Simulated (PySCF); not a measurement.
Geometry relaxation, with input and output: SiAsH₆Cl

- system: SiAsH₆Cl
- method: PBE0-D3(BJ)/def2-SVPD geometry optimisation, gas phase (PySCF 2.14.0)

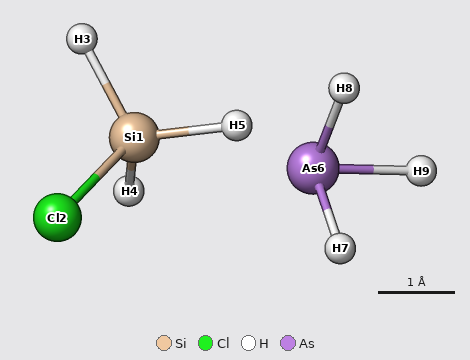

*The input geometry (ball-and-stick view, seen at a tilt; atoms are numbered from 1 in the order of the input).*

Bond lengths as drawn: As–H 1.49 to 1.51 Å, Cl–Si 2.03 Å and H–Si 1.43 to 1.48 Å.

The input:
```
{"job": {"xc": "PBE0", "basis": "def2-SVPD", "d3": "d3bj", "grid": 2, "kind": "geom", "shake": 0.01}, "charge": 0, "multiplicity": 1, "parts": [{"atoms": "0-4", "charge": 0, "multiplicity": 1}, {"atoms": "5-8", "charge": 0, "multiplicity": 1}]}
Si    -0.082012     0.015987    -0.058346
Cl    -2.099188    -0.035740     0.194840
H      0.237176     1.406445    -0.436071
H      0.290566    -0.892743    -1.132114
H      0.523533    -0.339634     1.190944
As     3.099126    -2.274258    -0.943845
H      2.159257    -3.066832    -0.099892
H      3.285579    -1.300434     0.176293
H      4.229831    -3.083611    -0.367187
```

The first line tells a small driver script what to run in PySCF; the rest is the geometry in Å.

Run as:
```bash
OMP_NUM_THREADS=1 python <driver script> task.json out
```

The program's output:
```
step   0  E = -2988.13542625  max force = 0.019744
step   1  E = -2988.13940726  max force = 0.006809
step   2  E = -2988.13965876  max force = 0.003218
step   3  E = -2988.13968801  max force = 0.001035
step   4  E = -2988.13969528  max force = 0.000229
optimisation converged
```

Trajectory as extended XYZ (Å, eV, eV/Å), 5 frames, from step=0 to step=4:
```
9
Properties=species:S:1:pos:R:3:forces:R:3 step=0 energy=-81311.30656
Si   -0.0820    0.0160   -0.0583    0.1065   0.6870  -0.5604
Cl   -2.0992   -0.0357    0.1948   -1.0153  -0.1269   0.1111
H     0.2372    1.4064   -0.4361    0.1941   0.2026  -0.0500
H     0.2906   -0.8927   -1.1321    0.1656  -0.4431  -0.4341
H     0.5235   -0.3396    1.1909    0.5457  -0.3148   0.9349
As    3.0991   -2.2743   -0.9438    0.1887   0.0019  -0.5367
H     2.1593   -3.0668   -0.0999   -0.5934  -0.3235   0.2565
H     3.2856   -1.3004    0.1763   -0.0145   0.5554   0.3516
H     4.2298   -3.0836   -0.3672    0.4225  -0.2385  -0.0729
9
Properties=species:S:1:pos:R:3:forces:R:3 step=1 energy=-81311.41489
Si   -0.0424    0.0523    0.0571   -0.3347  -0.0507  -0.0369
Cl   -2.1273   -0.0294    0.3170    0.3501   0.0335  -0.0413
H     0.3334    1.4422   -0.3095   -0.0237   0.0158  -0.0123
H     0.3130   -0.9021   -1.0270   -0.0163   0.0244  -0.0091
H     0.5949   -0.3475    1.3330    0.0238  -0.0255   0.0977
As    2.9964   -2.4652   -1.0065    0.0186  -0.0686   0.3472
H     1.9935   -3.2707   -0.1672    0.1160   0.1125  -0.1189
H     3.1591   -1.4210    0.1106   -0.0370  -0.1172  -0.1544
H     4.1747   -3.2824   -0.4642   -0.0968   0.0758  -0.0719
9
Properties=species:S:1:pos:R:3:forces:R:3 step=2 energy=-81311.42174
Si   -0.0421    0.0487    0.0566   -0.1655  -0.0144   0.0194
Cl   -2.1155   -0.0233    0.3160    0.1456   0.0110  -0.0146
H     0.3273    1.4409   -0.3107    0.0074  -0.0008  -0.0023
H     0.3080   -0.9009   -1.0325    0.0065   0.0058  -0.0054
H     0.5932   -0.3525    1.3391    0.0056  -0.0043   0.0011
As    2.9984   -2.4679   -0.9987    0.0017  -0.0038   0.0155
H     1.9992   -3.2651   -0.1687   -0.0094  -0.0056  -0.0048
H     3.1533   -1.4261    0.1055   -0.0030   0.0143  -0.0064
H     4.1734   -3.2783   -0.4638    0.0110  -0.0023  -0.0025
9
Properties=species:S:1:pos:R:3:forces:R:3 step=3 energy=-81311.42253
Si   -0.0444    0.0469    0.0563   -0.0532  -0.0008   0.0143
Cl   -2.1112   -0.0195    0.3172    0.0349   0.0030  -0.0024
H     0.3280    1.4387   -0.3102    0.0103  -0.0019   0.0005
H     0.3055   -0.8999   -1.0352    0.0051  -0.0004  -0.0040
H     0.5925   -0.3565    1.3380    0.0029  -0.0029  -0.0103
As    2.9993   -2.4691   -0.9960    0.0004   0.0027  -0.0213
H     1.9986   -3.2667   -0.1692   -0.0061  -0.0079   0.0081
H     3.1503   -1.4224    0.1034   -0.0009   0.0095   0.0059
H     4.1766   -3.2764   -0.4619    0.0064  -0.0013   0.0090
9
Properties=species:S:1:pos:R:3:forces:R:3 step=4 energy=-81311.42273
Si   -0.0465    0.0456    0.0559    0.0059   0.0016   0.0013
Cl   -2.1102   -0.0162    0.3189   -0.0100   0.0017   0.0022
H     0.3314    1.4365   -0.3092    0.0049  -0.0015   0.0020
H     0.3030   -0.8996   -1.0375   -0.0012  -0.0011  -0.0026
H     0.5927   -0.3613    1.3353    0.0009  -0.0042  -0.0046
As    2.9998   -2.4697   -0.9959   -0.0005   0.0012  -0.0118
H     1.9995   -3.2682   -0.1688   -0.0001  -0.0024   0.0046
H     3.1470   -1.4197    0.1015   -0.0022   0.0033   0.0013
H     4.1784   -3.2733   -0.4582    0.0024   0.0014   0.0076
```

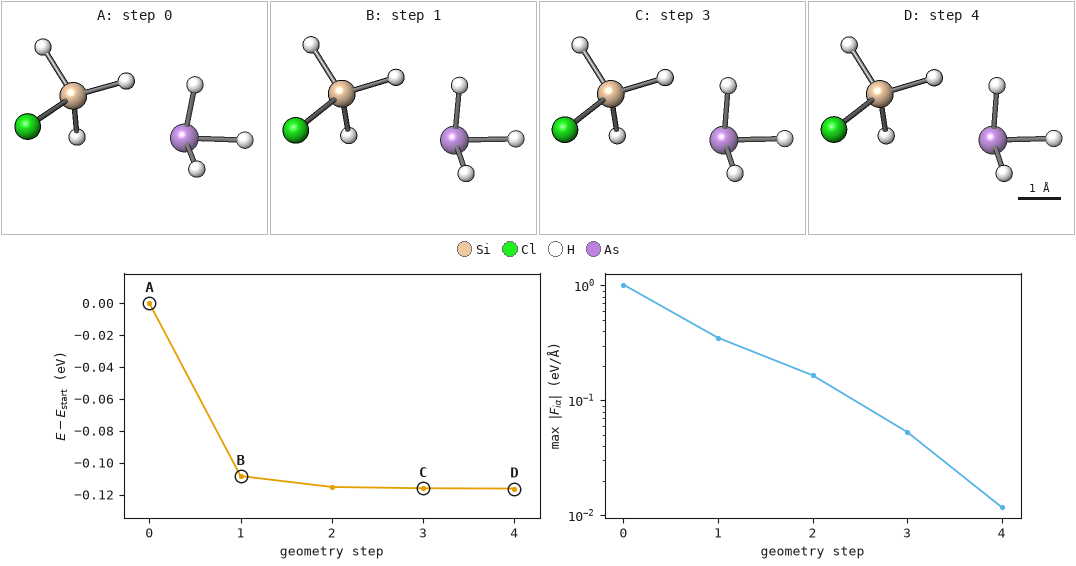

*Frames of the relaxation (ball-and-stick view, seen at a tilt) above the curves, on which the letters mark them (steps are counted from 0).*

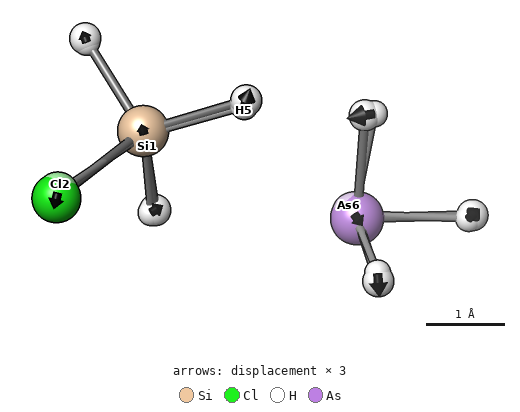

*Start (faint) and end (solid) with the displacements as black arrows, magnified 3 times (ball-and-stick view, seen at a tilt). The two geometries are laid on each other by the best rigid fit.*

The energy falls by 0.116 eV in 4 geometry steps. Largest force component: 1 eV/Å at the start, 0.012 eV/Å at the end. The largest move after the best rigid fit is that of H8, 0.13 Å. By element the largest moves are H 0.13 Å, Cl 0.07 Å, As 0.06 Å, Si 0.05 Å. Distances before and after: Si1–H5 1.433 → 1.487 Å, Si1–Cl2 2.034 → 2.081 Å, As6–H7 1.491 → 1.524 Å, Si1–H4 1.455 → 1.487 Å. Among the angles that change: H7–As6–H9 88.3° → 92.3°, Cl2–Si1–H3 105.7° → 108.1°. (Atoms are counted from 1 in the order of the input.)

Results in brief:

| quantity | value |
| --- | --- |
| outcome | converged |
| total energy | −2988.139695 hartree |
| dipole moment | 1.62 D |
| point group | C1 |
| hardware | 1 CPU thread, shared host |
| wall time | 31 s |
| peak memory | 0.56 GiB |

Hardware: one thread of Arm Neoverse V2. The machine was shared with other jobs.
